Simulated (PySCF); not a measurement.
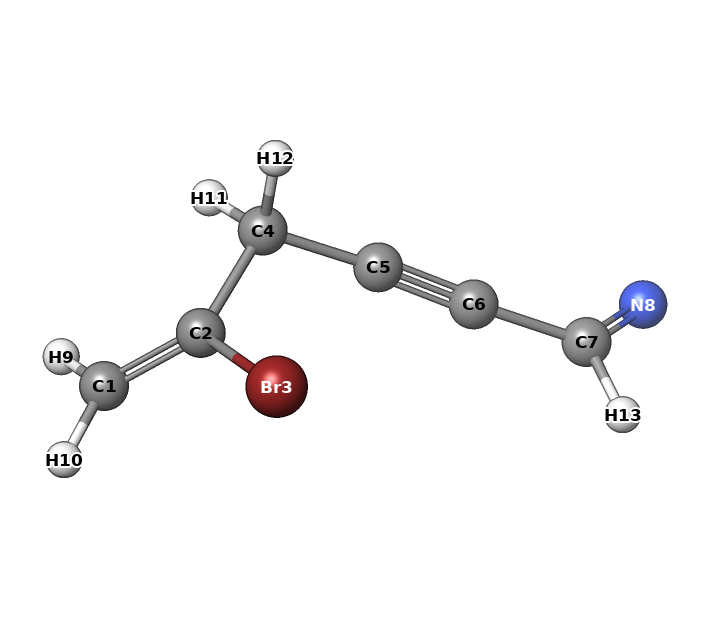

The species is neutral and a spin doublet. Computed geometry: GFN2-xTB optimisation. No frequency run is at hand to confirm it as a minimum. Properties computed with UKS B3LYP, def2-TZVP-core on Br, pcH-1 on C H N, non-relativistic (PySCF 2.14.0).

Give the isotropic hyperfine couplings (Fermi-contact term alone) of C1, C2, C4, C5, C6, C7, N8, H9, H10, H11, H12, H13.

| atom | isotope | a_iso (MHz) |
| --- | --- | --- |
| C1 | 13C | 0.0 |
| C2 | 13C | −1.9 |
| C4 | 13C | 2.4 |
| C5 | 13C | 8.4 |
| C6 | 13C | 154.7 |
| C7 | 13C | −65.0 |
| N8 | 14N | 23.2 |
| H9 | 1H | 0.0 |
| H10 | 1H | −0.1 |
| H11 | 1H | −2.8 |
| H12 | 1H | −6.3 |
| H13 | 1H | 262.5 |

The geometry is semi-empirical. Around Br such bond lengths and angles can be off by a tenth of an ångström or more and by several degrees, and values that hang on the shape move with them.

Timing: the PySCF run behind this (13 atoms in its input) needed 6.4 min of wall time on one thread of Intel Xeon at 2.5 GHz, with a peak memory of 1.3 GiB. The host was shared with other jobs, which can slow a run.
